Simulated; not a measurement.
# Thickness series of a HfB2/SiC/ZrB2 junction, part 4 of 6

How fast does the current through HfB2/SiC/ZrB2 fall with each added layer? The lower electrode is HfB2 AlB2(0001), the upper one ZrB2 AlB2(0001); the barrier is SiC zinc blende(111) (whole bilayers). In the first transport cell, after relaxation, the nearest pair of electrode and barrier is B–Si at 2.93 Å, along the normal, too long for a bond, at the lower face and B–Si at 2.77 Å, at a slant, too long for a bond, at the upper one. A gap without bonds adds to the barrier. All share a net of side 3.15 Å, which strains the lower electrode by +0.0 %, the upper one by -0.9 % and the barrier by +1.7 %, against typed lattice constants near PBE's. The first steps treat the bulk electrodes alone.

PBE DFT, plane waves, PAW files (the session's first sound run).

So far, transmission at the Fermi level (a spin, zone mean): step 5 (the open system: T(E)) 0.0684.

## Step 6: Conductance, atomic planes in the barrier 4, gap between the electrodes 7.69 Å

Level of this step: PBE DFT, plane waves, PAW files; ballistic transmission by layer matching between semi-infinite leads.

System of this step: HfB2/SiC/ZrB2. The cell holds 50 atoms: 32 B, 7 Hf, 2 C, 2 Si and 7 Zr. Its edges and angles: a = 3.150 Å, b = 3.150 Å, c = 70.863 Å, α = 90.0°, β = 90.0°, γ = 120.0°. Regions: left electrode, 23 atoms (16 B and 7 Hf); barrier, 4 atoms (2 C and 2 Si); right electrode, 23 atoms (16 B and 7 Zr). Vacuum lies along c.

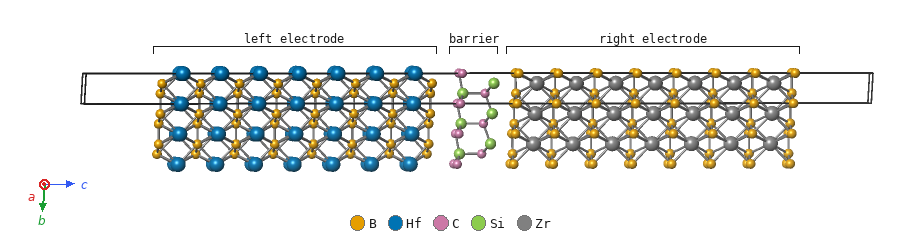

The cell of this step (boron orange, hafnium blue, carbon pink, silicon green, zirconium grey). Bonds to atoms that aren't drawn are left out. 1×3×1 cells are drawn. Some periodic images of atoms are drawn too.

The conductance needs T(E) within ten thermal energies of the Fermi level, on steps under 1.5 kT, and a finer mesh (30×30), since the current can rest on few wavevectors.

Input file input.yaml:

```yaml
crystal:
  lattice:
    - [3.15, 0.0, 0.0]
    - [-1.575, 2.7279800219, 0.0]
    - [0.0, 0.0, 70.8626143423]
  atoms:
    - { symbol: B, position: [0.33333333, 0.66666667, 0.0987826947] }
    - { symbol: B, position: [0.66666667, 0.33333333, 0.0987826947] }
    - { symbol: Hf, position: [0.0, 0.0, 0.1233745099] }
    - { symbol: B, position: [0.33333333, 0.66666667, 0.147966325] }
    - { symbol: B, position: [0.66666667, 0.33333333, 0.147966325] }
    - { symbol: Hf, position: [0.0, 0.0, 0.1725581401] }
    - { symbol: B, position: [0.33333333, 0.66666667, 0.1971499552] }
    - { symbol: B, position: [0.66666667, 0.33333333, 0.1971499552] }
    - { symbol: Hf, position: [0.0, 0.0, 0.2217417704] }
    - { symbol: B, position: [0.33333333, 0.66666667, 0.2463335855] }
    - { symbol: B, position: [0.66666667, 0.33333333, 0.2463335855] }
    - { symbol: Hf, position: [0.0, 0.0, 0.2709254006] }
    - { symbol: B, position: [0.33333333, 0.66666667, 0.2955172157] }
    - { symbol: B, position: [0.66666667, 0.33333333, 0.2955172157] }
    - { symbol: Hf, position: [0.0, 0.0, 0.3201090309] }
    - { symbol: B, position: [0.33333333, 0.66666667, 0.344700846] }
    - { symbol: B, position: [0.66666667, 0.33333333, 0.344700846] }
    - { symbol: Hf, position: [0.0, 0.0, 0.3692926611] }
    - { symbol: B, position: [0.33333333, 0.66666667, 0.3938844762] }
    - { symbol: B, position: [0.66666667, 0.33333333, 0.3938844762] }
    - { symbol: Hf, position: [0.0, 0.0, 0.4184762914] }
    - { symbol: B, position: [0.33333333, 0.66666667, 0.4417669673] }
    - { symbol: B, position: [0.66666667, 0.33333333, 0.4417651742] }
    - { symbol: C, position: [0.0, 0.0, 0.4781562777] }
    - { symbol: Si, position: [0.33333333, 0.66666667, 0.4830935643] }
    - { symbol: C, position: [0.33333333, 0.66666667, 0.5113532245] }
    - { symbol: Si, position: [0.66666667, 0.33333333, 0.5204616054] }
    - { symbol: B, position: [0.0, 0.0, 0.5498863425] }
    - { symbol: B, position: [0.33333333, 0.66666667, 0.5506130841] }
    - { symbol: Zr, position: [0.66666667, 0.33333333, 0.5750213915] }
    - { symbol: B, position: [0.0, 0.0, 0.6001133848] }
    - { symbol: B, position: [0.33333333, 0.66666667, 0.6001133848] }
    - { symbol: Zr, position: [0.66666667, 0.33333333, 0.6252053782] }
    - { symbol: B, position: [0.0, 0.0, 0.6502973716] }
    - { symbol: B, position: [0.33333333, 0.66666667, 0.6502973716] }
    - { symbol: Zr, position: [0.66666667, 0.33333333, 0.6753893649] }
    - { symbol: B, position: [0.0, 0.0, 0.7004813583] }
    - { symbol: B, position: [0.33333333, 0.66666667, 0.7004813583] }
    - { symbol: Zr, position: [0.66666667, 0.33333333, 0.7255733517] }
    - { symbol: B, position: [0.0, 0.0, 0.7506653451] }
    - { symbol: B, position: [0.33333333, 0.66666667, 0.7506653451] }
    - { symbol: Zr, position: [0.66666667, 0.33333333, 0.7757573384] }
    - { symbol: B, position: [0.0, 0.0, 0.8008493318] }
    - { symbol: B, position: [0.33333333, 0.66666667, 0.8008493318] }
    - { symbol: Zr, position: [0.66666667, 0.33333333, 0.8259413252] }
    - { symbol: B, position: [0.0, 0.0, 0.8510333185] }
    - { symbol: B, position: [0.33333333, 0.66666667, 0.8510333185] }
    - { symbol: Zr, position: [0.66666667, 0.33333333, 0.8761253119] }
    - { symbol: B, position: [0.0, 0.0, 0.9012173053] }
    - { symbol: B, position: [0.33333333, 0.66666667, 0.9012173053] }
kpoints:
  mp_grid: { grid: [12, 12, 1] }
scf:
  occupations: { method: fermi_dirac, width: 0.1 }
  max_iter: 150
hamiltonian:
  xc: pbe
output:
  transmission:
    kmesh: [30, 30]
    e_range: [-0.26, 0.27]
    de: 0.0375
    leads: [[9, 12], [38, 41]]
```

Started as:

```
dft run input.yaml --threads 4 --pin off --max-ram 10240MiB --backend cpu --events-out ev --progress --plain --runs-dir out
```

Numbers of over 12 decimals in the logs are rounded to 6 here.

The log of the run:

```text
[...]
Crystal: 50 atoms, lattice volume = 608.932 Å³
Basis set: ecut = 420 eV, 11769 PW (Γ)
Bands: 239, of which v1, the nominal top of the filled ones, is band 189 counted from 1 (188 counted from 0)
Symmetry: 6 space group operations
[...]
k-points: 19 of 144 (time reversal used)
[...]
SCF iter   1: F=—  HF=-146134.102882 eV  |F-HF|=—  |Δ(HF+E_count)|=         —  Δρ=5.40e-3  dr2=1.87e1  ethr=1.77e-3  ⟨swp⟩=7.1  Hψ=20582  notcnv=0  defer=330
[...]
SCF iter  11: F=-146133.963698 eV  HF=-146133.963698 eV  |F-HF|=5.76e-8  |Δ(HF+E_count)|=   9.66e-9  Δρ=1.07e-6  dr2=5.90e-8  ethr=2.65e-11  ⟨swp⟩=3.5  Hψ=9001  notcnv=0
SCF 1 converged in 11 iterations: F = -146133.963698 eV  dr2 = 5.90e-8
[...]
transmission: 451 of 4459 steps passed
transmission: 892 of 4459 steps passed
[...]
transmission: 4459 of 4459 steps passed
SCF converged after 11 iterations
Free energy (F): -146133.963698 eV
[...]
Internal energy: -146133.638205 eV  (E = F + TS)
E sigma→0 (E₀):  -146133.800952 eV
Entropy (-TS):   -0.325493 eV (-6.510 meV/atom)
Fermi energy:    12.383001 eV
[...]
--- Band table (eV; the first three rows and the last of 19) ---
  k-point 0: bands = [... 185 lower, 12.8593, 13.0187, 13.0187, 13.1757, 13.1762, 13.1762, 13.2782, 13.2782, ... 46 higher]
  k-point 1: bands = [... 185 lower, 12.7885, 12.8807, 13.1027, 13.2036, 13.3315, 13.4198, 13.4898, 13.4919, ... 46 higher]
  k-point 2: bands = [... 185 lower, 11.8496, 12.0820, 12.6323, 12.7364, 12.8555, 13.3765, 13.7181, 13.7988, ... 46 higher]
  k-point 18: bands = [... 185 lower, 11.9358, 12.3710, 12.4335, 12.5854, 12.6752, 12.6752, 12.7456, 12.7456, ... 46 higher]
--- Transmission ---
  basis      : 73 plane waves across, 49 finite elements along
  points     : 91, standing for a mesh of 30 x 30
  filling    : by the input's occupations and mesh, since the crystals that have channels conduct as metals do. If one of these is a semiconductor, that mesh has misplaced its level
[...]
filled         : 123.8 meV under the level at which it is neutral
    channels       : 3.344444e-1 a spin
    conductance    : 2.8046e14 S/m² at 300 K; may be off by some 0.0 % by where its bands' edges are placed, 21.8 % from the k-mesh, 9.4 % from the distance to neutral
    slowest decay  : 0.0284 /Å at (0.4333, 0.1333)
[...]
filled         : 98.4 meV under the level at which it is neutral
    channels       : 3.344444e-1 a spin
[...]
slowest decay  : 0.0270 /Å at (0.4000, 0.1333)
  junction   : crystal 0 to crystal 1, 20.77 to 49.83 Å
    transmission   : 1.220748e-1 a spin
    conductance    : 1.0937e14 S/m² at 300 K (1.2984e14 on every other point, 1.0929e14 on every other energy)
    error estimate : 0.1 % from the energy spacing and 0.0 % from band edges of the leads and from resonances (wavevectors taken as independent; lower de), 25.0 % from the k-mesh, 56.2 % from the steps of its leads' Hamiltonians or their offsets (lay more layers), 8.5 % from the distance to neutral
    resistance     : 5.5520e-3 Ω µm² beyond half of each lead's own
```

The job ended after 7.2 min (4 threads of Arm Neoverse N1, shared host; peak memory 4.2 GiB; 27 min of CPU time).

This step gave:

| Property | Result |
| --- | --- |
| free energy | -146133.9637 eV |
| Fermi energy | 12.38 eV |
| transmission at the Fermi level (a spin, zone mean) | 0.1221 |
| channels of the lower lead | 0.3344 |
| channels of the upper lead | 0.3344 |
| potential step in the lower lead | 67.9 meV |
| ballistic conductance of the lower lead | 2.80e14 S/m² |
| potential step in the upper lead | 56.9 meV |
| ballistic conductance of the upper lead | 2.76e14 S/m² |
| junction conductance | 1.09e14 S/m² |
| error estimates by source, in the log's order | 0.1, 0, 25, 56.2, 8.5 % |
| resistance-area product beyond the leads | 0.005552 Ω um² |

One spin. The transmission, zone mean by energy, zero at the Fermi level:

```csv
energy (eV),"transmission, zone mean"
-0.260,0.0997
-0.223,0.102
-0.185,0.114
-0.147,0.100
-0.110,0.112
-0.072,0.115
-0.035,0.124
0.003,0.122
0.040,0.121
0.077,0.114
0.115,0.110
0.152,0.104
0.190,0.118
0.228,0.113
0.265,0.109
```

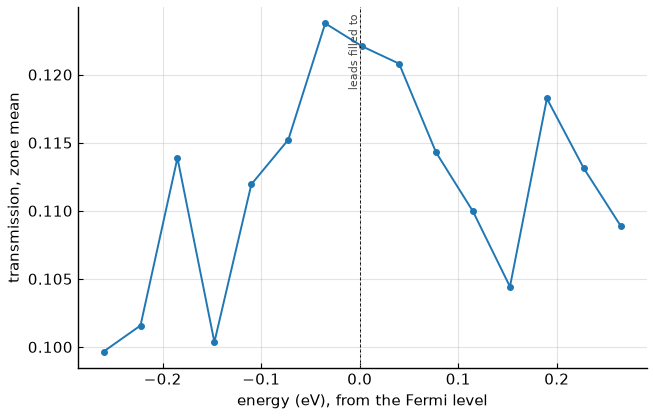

Transmission, zone mean against energy.

One spin. Table of open channels, zone mean by energy, zero at the Fermi level:

```csv
energy (eV),lower lead,upper lead
-0.260,0.194,0.201
-0.223,0.188,0.221
-0.185,0.208,0.208
-0.147,0.201,0.201
-0.110,0.228,0.201
-0.072,0.268,0.214
-0.035,0.308,0.308
0.003,0.334,0.334
0.040,0.321,0.321
0.077,0.348,0.321
0.115,0.328,0.321
0.152,0.328,0.361
0.190,0.421,0.381
0.228,0.428,0.401
0.265,0.401,0.401
```

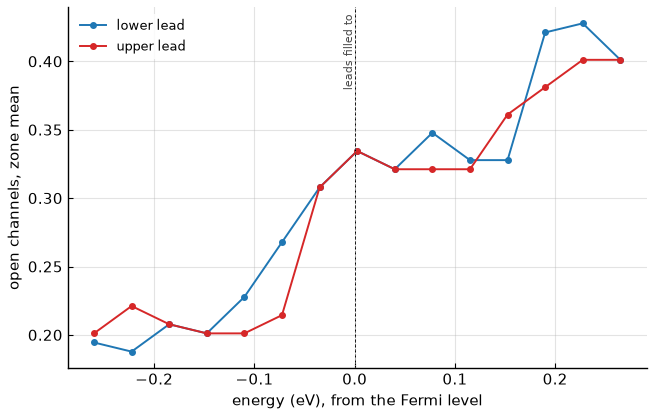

Open channels, zone mean, plotted against energy.

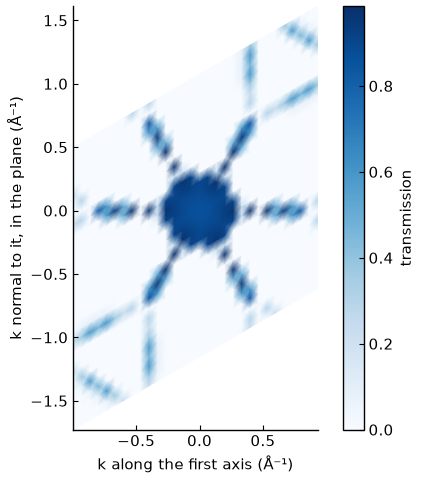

Transmission over k1 and k2. At 0.0025 eV from the Fermi level.

G = 1.1e14 S/m² (1/G = 0.00914 Ω µm²). The largest error estimate is 56 %, from the leads' potential steps. In the worse lead the potential repeats within 68 meV, which the program flags as too much for a lead, so G carries that doubt. By hand, Landauer's formula with T at one energy: G = (e²/h) ΣT / A = 3.874e-5 S × 0.244 / 8.593 Å² = 1.1e14 S/m², with T summed over both spins. The printed value averages T over the Fermi window and is 0.99 times this.

## Step 7: Conductance, 52 atoms

System of this step: HfB2/SiC/ZrB2. The cell holds 52 atoms: 32 B, 7 Hf, 3 C, 3 Si and 7 Zr. Its edges and angles: a = 3.150 Å, b = 3.150 Å, c = 73.373 Å, α = 90.0°, β = 90.0°, γ = 120.0°. Regions: left electrode, 23 atoms (16 B and 7 Hf); barrier, 6 atoms (3 C and 3 Si); right electrode, 23 atoms (16 B and 7 Zr). Vacuum lies along c.

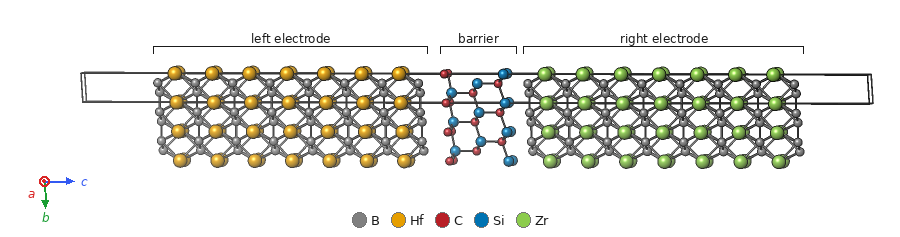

The cell of this step (boron grey, hafnium orange, carbon red, silicon blue, zirconium green). Bonds to atoms that aren't drawn are left out. 1×3×1 cells are drawn. Some periodic images of atoms are drawn too.

Barrier layers are added or taken out in the middle, and the relaxed faces stay.

Input file input.yaml:

```yaml
crystal:
  lattice:
    - [3.15, 0.0, 0.0]
    - [-1.575, 2.7279800219, 0.0]
    - [0.0, 0.0, 73.3731102412]
  atoms:
    - { symbol: B, position: [0.33333333, 0.66666667, 0.0954027978] }
    - { symbol: B, position: [0.66666667, 0.33333333, 0.0954027978] }
    - { symbol: Hf, position: [0.0, 0.0, 0.1191531923] }
    - { symbol: B, position: [0.33333333, 0.66666667, 0.1429035867] }
    - { symbol: B, position: [0.66666667, 0.33333333, 0.1429035867] }
    - { symbol: Hf, position: [0.0, 0.0, 0.1666539812] }
    - { symbol: B, position: [0.33333333, 0.66666667, 0.1904043756] }
    - { symbol: B, position: [0.66666667, 0.33333333, 0.1904043756] }
    - { symbol: Hf, position: [0.0, 0.0, 0.2141547701] }
    - { symbol: B, position: [0.33333333, 0.66666667, 0.2379051646] }
    - { symbol: B, position: [0.66666667, 0.33333333, 0.2379051646] }
    - { symbol: Hf, position: [0.0, 0.0, 0.261655559] }
    - { symbol: B, position: [0.33333333, 0.66666667, 0.2854059535] }
    - { symbol: B, position: [0.66666667, 0.33333333, 0.2854059535] }
    - { symbol: Hf, position: [0.0, 0.0, 0.309156348] }
    - { symbol: B, position: [0.33333333, 0.66666667, 0.3329067424] }
    - { symbol: B, position: [0.66666667, 0.33333333, 0.3329067424] }
    - { symbol: Hf, position: [0.0, 0.0, 0.3566571369] }
    - { symbol: B, position: [0.33333333, 0.66666667, 0.3804075314] }
    - { symbol: B, position: [0.66666667, 0.33333333, 0.3804075314] }
    - { symbol: Hf, position: [0.0, 0.0, 0.4041579258] }
    - { symbol: B, position: [0.33333333, 0.66666667, 0.4266517002] }
    - { symbol: B, position: [0.66666667, 0.33333333, 0.4266499684] }
    - { symbol: C, position: [0.0, 0.0, 0.461795933] }
    - { symbol: Si, position: [0.33333333, 0.66666667, 0.466564288] }
    - { symbol: C, position: [0.33333333, 0.66666667, 0.4938570305] }
    - { symbol: Si, position: [0.66666667, 0.33333333, 0.5015901769] }
    - { symbol: C, position: [0.66666667, 0.33333333, 0.5280725066] }
    - { symbol: Si, position: [0.0, 0.0, 0.5368692399] }
    - { symbol: B, position: [0.33333333, 0.66666667, 0.5652871956] }
    - { symbol: B, position: [0.66666667, 0.33333333, 0.5659890714] }
    - { symbol: Zr, position: [0.0, 0.0, 0.5895622369] }
    - { symbol: B, position: [0.33333333, 0.66666667, 0.6137956958] }
    - { symbol: B, position: [0.66666667, 0.33333333, 0.6137956958] }
    - { symbol: Zr, position: [0.0, 0.0, 0.6380291546] }
    - { symbol: B, position: [0.33333333, 0.66666667, 0.6622626135] }
    - { symbol: B, position: [0.66666667, 0.33333333, 0.6622626135] }
    - { symbol: Zr, position: [0.0, 0.0, 0.6864960724] }
    - { symbol: B, position: [0.33333333, 0.66666667, 0.7107295312] }
    - { symbol: B, position: [0.66666667, 0.33333333, 0.7107295312] }
    - { symbol: Zr, position: [0.0, 0.0, 0.7349629901] }
    - { symbol: B, position: [0.33333333, 0.66666667, 0.759196449] }
    - { symbol: B, position: [0.66666667, 0.33333333, 0.759196449] }
    - { symbol: Zr, position: [0.0, 0.0, 0.7834299079] }
    - { symbol: B, position: [0.33333333, 0.66666667, 0.8076633667] }
    - { symbol: B, position: [0.66666667, 0.33333333, 0.8076633667] }
    - { symbol: Zr, position: [0.0, 0.0, 0.8318968256] }
    - { symbol: B, position: [0.33333333, 0.66666667, 0.8561302845] }
    - { symbol: B, position: [0.66666667, 0.33333333, 0.8561302845] }
    - { symbol: Zr, position: [0.0, 0.0, 0.8803637433] }
    - { symbol: B, position: [0.33333333, 0.66666667, 0.9045972022] }
    - { symbol: B, position: [0.66666667, 0.33333333, 0.9045972022] }
kpoints:
  mp_grid: { grid: [12, 12, 1] }
scf:
  occupations: { method: fermi_dirac, width: 0.1 }
  max_iter: 150
hamiltonian:
  xc: pbe
output:
  transmission:
    kmesh: [30, 30]
    e_range: [-0.26, 0.27]
    de: 0.0375
    leads: [[9, 12], [40, 43]]
```

The log of the run:

```text
[...]
Crystal: 52 atoms, lattice volume = 630.505 Å³
Basis set: ecut = 420 eV, 12185 PW (Γ)
Bands: 245, of which v1, the nominal top of the filled ones, is band 193 counted from 1 (192 counted from 0)
Symmetry: 6 space group operations
[...]
k-points: 19 of 144 (time reversal used)
[...]
SCF iter   1: F=—  HF=-147021.055189 eV  |F-HF|=—  |Δ(HF+E_count)|=         —  Δρ=5.63e-3  dr2=1.39e1  ethr=1.77e-3  ⟨swp⟩=7.1  Hψ=21168  notcnv=0  defer=358
[...]
SCF iter  11: F=-147020.897244 eV  HF=-147020.897244 eV  |F-HF|=3.21e-8  |Δ(HF+E_count)|=   1.22e-9  Δρ=9.90e-7  dr2=3.78e-8  ethr=2.59e-11  ⟨swp⟩=17.5  Hψ=20217  notcnv=0
SCF 1 converged in 11 iterations: F = -147020.897244 eV  dr2 = 3.78e-8
[...]
transmission: 478 of 4732 steps passed
transmission: 948 of 4732 steps passed
[...]
transmission: 4732 of 4732 steps passed
SCF converged after 11 iterations
Free energy (F): -147020.897244 eV
[...]
Internal energy: -147020.563227 eV  (E = F + TS)
E sigma→0 (E₀):  -147020.730236 eV
Entropy (-TS):   -0.334017 eV (-6.423 meV/atom)
Fermi energy:    12.308882 eV
[...]
--- Band table (eV; the first three rows and the last of 19) ---
  k-point 0: bands = [... 189 lower, 12.7813, 12.9415, 12.9415, 13.0971, 13.0971, 13.1145, 13.1991, 13.1991, ... 48 higher]
  k-point 1: bands = [... 189 lower, 12.7128, 12.8267, 12.9569, 13.1279, 13.2548, 13.3427, 13.4117, 13.4138, ... 48 higher]
  k-point 2: bands = [... 189 lower, 11.7711, 12.1361, 12.4257, 12.6613, 12.7804, 13.2852, 13.6030, 13.7182, ... 48 higher]
  k-point 18: bands = [... 189 lower, 11.8204, 11.8553, 12.3707, 12.3825, 12.6007, 12.6007, 12.6712, 12.6712, ... 48 higher]
--- Transmission ---
  basis      : 73 plane waves across, 52 finite elements along
  points     : 91, standing for a mesh of 30 x 30
[...]
filled         : 120.5 meV under the level at which it is neutral
    channels       : 3.344444e-1 a spin
[...]
slowest decay  : 0.0269 /Å at (0.4333, 0.1333)
[...]
filled         : 95.5 meV under the level at which it is neutral
    channels       : 3.077778e-1 a spin
[...]
slowest decay  : 0.0085 /Å at (0.1000, 0.0667)
  junction   : crystal 0 to crystal 1, 20.77 to 52.34 Å
    transmission   : 5.149821e-2 a spin
[...]
resistance     : 1.5967e-2 Ω µm² beyond half of each lead's own
```

It took 7.7 min on 4 threads; peak memory 4.4 GiB.

Numbers from this step:

```yaml
free_energy: -147020.8972 eV
fermi_energy: 12.31 eV
transmission_at_the_fermi_level_a_spin_zone_mean: 0.05150
channels_of_the_upper_lead: 0.3078
potential_step_in_the_lower_lead: 68.9 meV
ballistic_conductance_of_the_lower_lead: 2.82e14 S/m²
potential_step_in_the_upper_lead: 57.6 meV
ballistic_conductance_of_the_upper_lead: 2.78e14 S/m²
junction_conductance: 5.12e13 S/m²
error_estimates_by_source_in_the_log_s_order: 0.8, 0, 22.6, 92.6, 16.1 %
resistance_area_product_beyond_the_leads: 0.01597 Ω um²
```

One spin. Transmission, zone mean against energy, zero at the Fermi level:

```csv
energy (eV),"transmission, zone mean"
-0.260,0.0558
-0.223,0.0601
-0.185,0.0656
-0.147,0.0603
-0.110,0.0620
-0.072,0.0656
-0.035,0.0602
0.003,0.0515
0.040,0.0552
0.077,0.0498
0.115,0.0479
0.152,0.0431
0.190,0.0440
0.228,0.0444
0.265,0.0437
```

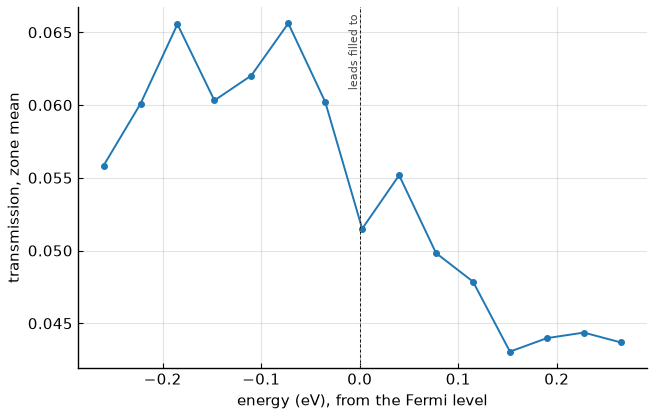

Transmission, zone mean, plotted against energy.

One spin. Table of open channels, zone mean by energy, zero at the Fermi level:

```csv
energy (eV),lower lead,upper lead
-0.260,0.194,0.201
-0.223,0.194,0.221
-0.185,0.208,0.208
-0.147,0.201,0.201
-0.110,0.228,0.214
-0.072,0.268,0.214
-0.035,0.308,0.308
0.003,0.334,0.308
0.040,0.321,0.321
0.077,0.348,0.321
0.115,0.328,0.321
0.152,0.328,0.348
0.190,0.421,0.381
0.228,0.414,0.401
0.265,0.401,0.401
```

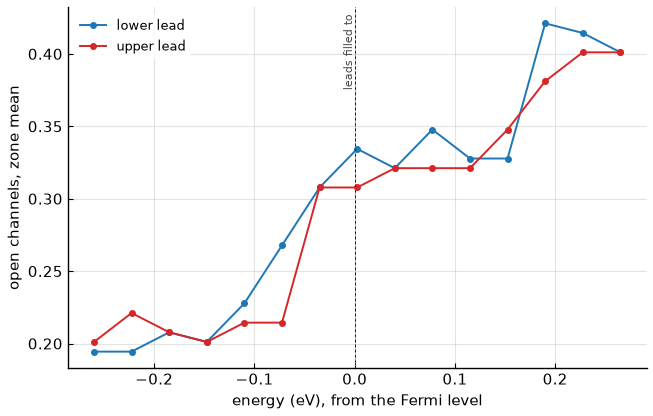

Open channels, zone mean, plotted against energy.

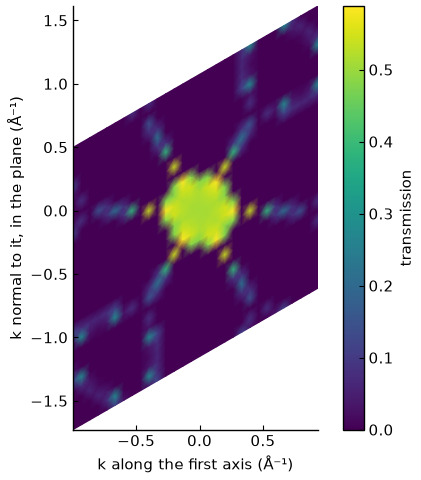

Transmission over k1 and k2. At 0.0025 eV from the Fermi level.

G = 5.1e13 S/m² (1/G = 0.0195 Ω µm²), 0.47 times the step before of this kind. The largest error estimate is 93 %, from the leads' potential steps. In the worse lead the potential repeats within 69 meV, which the program flags as too much for a lead, so G carries that doubt.

(Continued in part 5 of 6.)

[Logs are printed without paths, hosts, clocks, repeated set-up lines and the standing remarks that a program may print on its own settings, such as how far it seeks lower states.]

[Hosts, paths, dates, database ids (printed as entryN), source tags and the programs' standing remarks are cut or masked in the printed files.]
